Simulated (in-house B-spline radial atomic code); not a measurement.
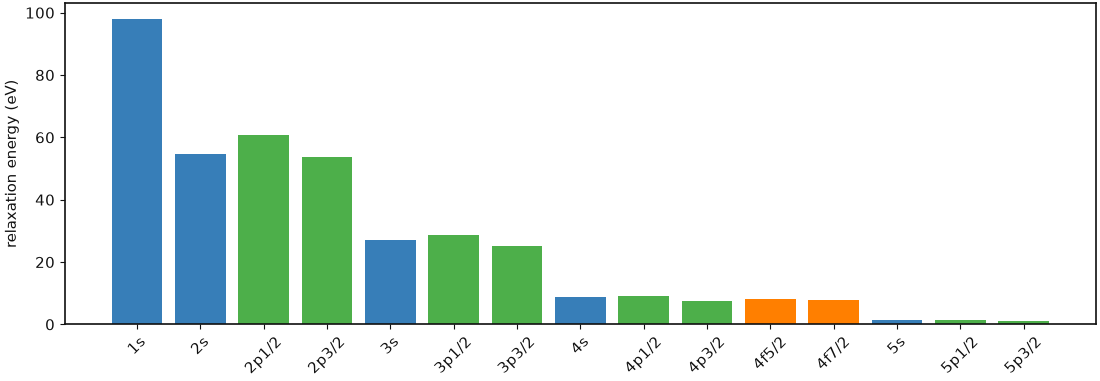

The Cm²¹⁺ ion; electrons: [Xe] 4f14 5d7 (open shells shared over both j by 2j + 1). Level of theory: Dirac-Hartree-Fock, average of configuration, Fermi nucleus, basis-set limit. Computed with an in-house B-spline radial code. One electron is taken from each of the shells shown in turn, and the ion is relaxed; bars are coloured by l. The plot shows the relaxation energy, Koopmans' value −ε less the difference of self-consistent energies.

Read the relaxation energies.

Answer. Among the shells shown the largest bar is that of 1s. 1s: −ε = 129.7 keV, relaxed 129.6 keV, relaxation 98.1 eV; 2s: −ε = 25.20 keV, relaxed 25.15 keV, relaxation 54.6 eV; 2p1/2: −ε = 24.33 keV, relaxed 24.27 keV, relaxation 60.8 eV; 2p3/2: −ε = 19.59 keV, relaxed 19.53 keV, relaxation 53.8 eV; 3s: −ε = 6890 eV, relaxed 6863 eV, relaxation 27.1 eV; 3p1/2: −ε = 6492 eV, relaxed 6464 eV, relaxation 28.8 eV; 3p3/2: −ε = 5376 eV, relaxed 5351 eV, relaxation 25.1 eV; 4s: −ε = 2187 eV, relaxed 2178 eV, relaxation 8.90 eV.

Timing: 16 timed runs behind this took 1 to 1.3 s of wall time each (median 1 s), on one thread (processor not recorded).
